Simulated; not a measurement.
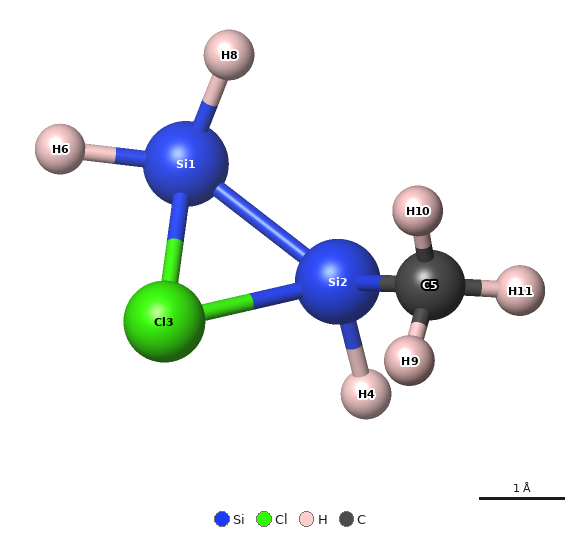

This is the input geometry for a relaxation of CH7ClSi2 (started from a transition state, displaced along its imaginary mode). Style: ball-and-stick. Shown from a free direction.

The calculation used an electronic-structure code, RKS PBE0-D4/def2-TZVP.

Input file:
```yaml
crystal:
  periodic: [false, false, false]
  atoms:
    - {symbol: Si, position_ang: [1.390311, 1.320627, -0.049414]}
    - {symbol: Si, position_ang: [-0.226988, -0.274851, -0.648392]}
    - {symbol: Cl, position_ang: [-0.892438, 1.645446, 0.342174]}
    - {symbol: H, position_ang: [-1.073598, -0.231158, -1.928051]}
    - {symbol: C, position_ang: [-1.091462, -1.612377, 0.387916]}
    - {symbol: H, position_ang: [1.527884, 2.683224, 0.608620]}
    - {symbol: H, position_ang: [2.017355, 1.625916, -1.389291]}
    - {symbol: H, position_ang: [2.196800, 0.485793, 0.912070]}
    - {symbol: H, position_ang: [-2.136218, -1.321597, 0.535882]}
    - {symbol: H, position_ang: [-0.620496, -1.742849, 1.362355]}
    - {symbol: H, position_ang: [-1.091251, -2.577974, -0.133870]}
basis:
  gaussian: {orbitals: def2-TZVP}
hamiltonian: {xc: pbe0, dispersion: d4}
relax: {f_tol: 0.005, max_steps: 200}
```

Question: Predict the outcome.

Answer: Over 25 accepted moves (28 points after the start) the energy falls by 2.094 eV. The largest force component goes from 1.7 to 0.00073 eV/Å. The line search rejected the trial steps at points 7, 10, 18 of the run, counted from 0. H7 moves most after the best rigid fit: 1.46 Å. Largest moves by element: H 1.46 Å, Cl 1.16 Å, Si 0.85 Å, C 0.27 Å. Near-neighbour distances that change, for instance: Si1–Cl3 2.339 → 3.557 Å, Si2–Cl3 2.261 → 2.072 Å, Si2–H4 1.535 → 1.487 Å, Si2–C5 1.900 → 1.864 Å. Among the angles between lasting bonds that change: Si1–Si2–Cl3 60.9° → 107.3°, Si2–Si1–H6 141.4° → 110.4°, Si1–Si2–C5 130.7° → 113.0°.

History of the run:

```csv
step,"E − E(0), eV","largest force component, eV/Å",note
0,0.0000,1.6810,
1,-0.3189,1.4890,
2,-0.9008,1.4650,
3,-1.4279,1.3770,
4,-1.7868,1.1670,
5,-1.9497,0.5279,
6,-2.0209,0.4298,
7,-2.0038,0.7834,rejected
8,-2.0423,0.0448,
9,-2.0467,0.1434,
10,-2.0143,0.5146,rejected
11,-2.0498,0.0172,
12,-2.0511,0.0625,
13,-2.0521,0.0529,
14,-2.0533,0.1902,
15,-2.0574,0.0962,
16,-2.0688,0.0159,
17,-2.0744,0.1095,
18,-2.0729,0.3783,rejected
19,-2.0801,0.1225,
20,-2.0850,0.0602,
21,-2.0876,0.2200,
22,-2.0908,0.1451,
23,-2.0933,0.0103,
24,-2.0940,0.0198,
25,-2.0943,0.0189,
26,-2.0943,0.0086,
27,-2.0944,0.0064,
28,-2.0944,0.0007,
```

The structure at the end:

```xyz
11

Si    1.5132    1.0511   -0.1260
Si   -0.7019    0.3084   -0.2588
Cl   -1.8273    1.4954    1.0133
H    -1.2453    0.5211   -1.6268
C    -0.9025   -1.4741    0.2463
H     1.6017    2.4860   -0.5032
H     2.3733    0.2561   -1.0464
H     2.0165    0.8782    1.2632
H    -1.9542   -1.7662    0.2095
H    -0.5339   -1.6346    1.2614
H    -0.3397   -2.1212   -0.4323
```

The end point in the same view:

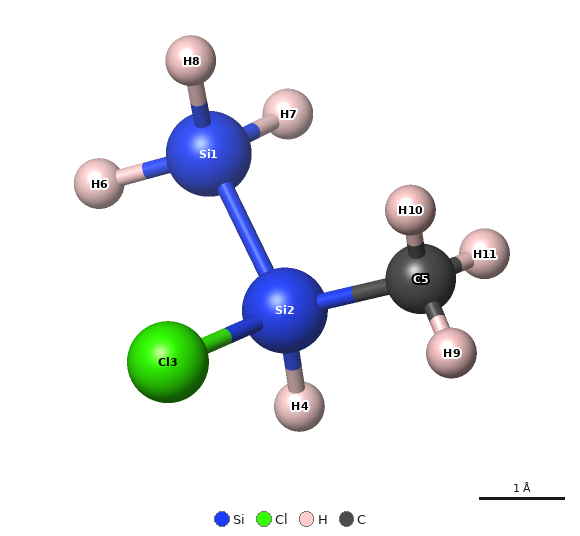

The PBE0-D4/def2-TZVP run behind this (11 atoms in its input) took 1.7 min of wall time on 4 threads (processor not recorded). The program was a development build.
